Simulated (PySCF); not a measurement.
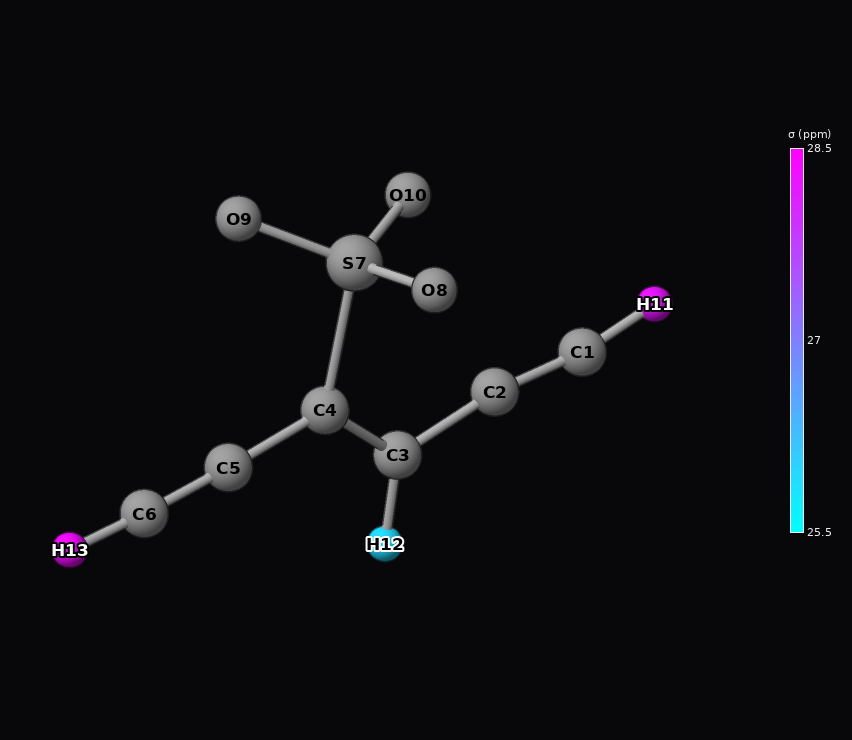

Atoms are coloured by their isotropic NMR shieldings (H only, the others grey). Charge −1, singlet. Geometry: an image of a reaction path computed with GFN2-xTB, not a minimum. Method: GIAO PBE0/pcSseg-1 NMR shielding, non-relativistic, gas phase (PySCF 2.14.0).

Give the isotropic NMR shieldings of the H atoms atom by atom.

```json
{"atom": "H11", "σ (ppm)": "28.23"}
{"atom": "H12", "σ (ppm)": "25.94"}
{"atom": "H13", "σ (ppm)": "28.34"}
```

The PBE0/pcSseg-1 NMR shielding run behind this (13 atoms in its input) took 26 s (wall time) on one thread of Intel Xeon Platinum 8488C, with a peak memory of 0.92 GiB. The host was shared, so the time is rough.
